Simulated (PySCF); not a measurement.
# CH4F2GeO (SMILES [CH3][Ge]([OH])([F])[F]) at MP2/pc-1

What is the vertical singlet–triplet gap of CH4F2GeO at MP2/pc-1? The job is set up through a Python script.

Program for the calculation: PySCF 2.14.0.

## Step 1: The system as given

CH4F2GeO has 9 atoms, charge 0, and is taken as a singlet. As SMILES, `[CH3][Ge]([OH])([F])[F]`. Geometry: relaxed at PBE0-D4/def2-TZVP. This is one conformer, not always the lowest.

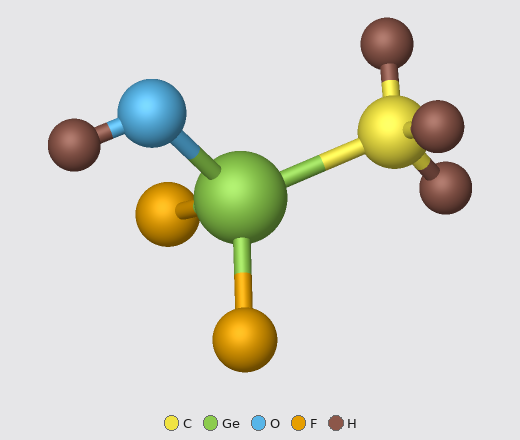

Viewed from a chosen angle; carbon yellow, germanium green, oxygen blue, fluorine amber, hydrogen brown.

## Step 2: A single-point energy at MP2/pc-1

Input file input.py:

```python
# [CH3][Ge]([OH])([F])[F]
from pyscf import gto, scf, mp

mol = gto.Mole()
mol.atom = '''
C     -2.441715    -0.585437    -0.387205
Ge     1.023854     0.423488    -0.258326
O      2.496139    -0.482069     2.555477
F      2.752008    -0.775544    -2.752575
F      1.387815     3.646605    -0.613216
H     -3.463679     0.278735     1.177488
H     -2.562658    -2.635412    -0.238861
H     -3.264124     0.027401    -2.172051
H      4.239790     0.014551     2.656766
'''
mol.basis = 'pc-1'
mol.charge = 0
mol.unit = 'bohr'
mol.verbose = 3
mol.max_memory = 1860
mol.build()

hf = scf.RHF(mol)
hf.conv_tol = 1e-10
hf.kernel()
if not hf.converged:
    hf = hf.newton().run(hf.mo_coeff, hf.mo_occ)

pt = mp.MP2(hf, frozen=13).run()
etot = pt.e_tot
print('E(%s) = %.9f' % ('MP2', etot))
```

The run is started by

```
OMP_NUM_THREADS=1 python input.py
```

Output:

```text
converged SCF energy = -2389.21543590791
E(RMP2) = -2390.03067702457  E_corr = -0.81524111665732
E(SCS-RMP2) = -2390.00428407701  E_corr = -0.788848169101286
E(MP2) = -2390.030677025
```

Wall time 3.6 s (1 thread of Arm Neoverse V2, shared host); peak memory 0.3 GiB.

## Step 3: The triplet, same level

Input file calc.py:

```python
from pyscf import gto, scf, mp

mol = gto.M(
    atom='''
C     -1.292100    -0.309800    -0.204900
Ge     0.541800     0.224100    -0.136700
O      1.320900    -0.255100     1.352300
F      1.456300    -0.410400    -1.456600
F      0.734400     1.929700    -0.324500
H     -1.832900     0.147500     0.623100
H     -1.356100    -1.394600    -0.126400
H     -1.727300     0.014500    -1.149400
H      2.243600     0.007700     1.405900
''',
    verbose=4,
    max_memory=1860,
    spin=2,
    basis='pc-1',
)

hf = scf.UHF(mol)
hf.conv_tol = 1e-10
hf.kernel()
if not hf.converged:
    hf = hf.newton().run(hf.mo_coeff, hf.mo_occ)

pt = mp.MP2(hf, frozen=13).run()
e_tot = pt.e_tot
print('E = %.10f Eh' % e_tot)
```

The run is started by

```
OMP_NUM_THREADS=1 python calc.py
```

Output:

```text
PySCF version 2.14.0

[... 44 lines left out ...]
WARN: HOMO 0.0259083219392107 >= LUMO -0.392062160672455
[... 5 lines left out ...]
WARN: HOMO -0.140162162337207 >= LUMO -0.283322416171892
[... 5 lines left out ...]
WARN: HOMO -0.13162190007589 >= LUMO -0.202131918256523
[... 5 lines left out ...]
WARN: HOMO -0.131714187665052 >= LUMO -0.165498239789413
[... 5 lines left out ...]
WARN: HOMO -0.14030337597078 >= LUMO -0.160996316544491
[... 5 lines left out ...]
WARN: HOMO -0.143852924349156 >= LUMO -0.151179954765504
[... 5 lines left out ...]
WARN: HOMO -0.146880681249981 >= LUMO -0.146930707483329
[... 62 lines left out ...]
converged SCF energy = -2388.87381984366  <S^2> = 2.0153302  2S+1 = 3.0102028
[... 1 line left out ...]
******** <class 'pyscf.mp.ump2.UMP2'> ********
nocc = (np.int64(22), np.int64(20)), nmo = (90, 90)
frozen orbitals 13
E(UMP2) = -2389.69123097611  E_corr = -0.817411132441061
E(SCS-UMP2) = -2389.65958811381  E_corr = -0.785768270147266
E_corr(same-spin) = -0.225144333210008
E_corr(oppo-spin) = -0.592266799231052
E = -2389.6912309761 Eh
```

Wall time 6.9 s (1 thread of Arm Neoverse V2, shared host); peak memory 0.33 GiB.

## Step 4: Outcome

At MP2/pc-1, 13 core orbitals frozen:

```
                                                           quantity           value
                                              singlet: total energy  -2390.03068 Eh
                      singlet: dipole moment (Hartree–Fock density)          2.19 D
                       singlet: HOMO energy (Hartree–Fock orbitals)       -13.92 eV
                       singlet: LUMO energy (Hartree–Fock orbitals)         3.49 eV
                     singlet: HOMO–LUMO gap (Hartree–Fock orbitals)        17.41 eV
              singlet: correlation energy (13 core orbitals frozen)      -815.2 mEh
                                              triplet: total energy  -2389.69123 Eh
                      triplet: dipole moment (Hartree–Fock density)          3.80 D
triplet: HOMO energy (Hartree–Fock orbitals) (highest over α and β)        -4.04 eV
 triplet: LUMO energy (Hartree–Fock orbitals) (lowest over α and β)        -3.93 eV
              triplet: correlation energy (13 core orbitals frozen)      -817.4 mEh
                         triplet: ⟨S²⟩ of the reference determinant           2.015
                   vertical energy of the triplet above the singlet        9.237 eV
```

What this shows: At this shape the triplet lies 9.24 eV (891 kJ/mol) above the singlet. Mulliken charges (singlet) of the mean-field density run from -0.74 on O3 to +1.72 on Ge2; they depend strongly on the basis.
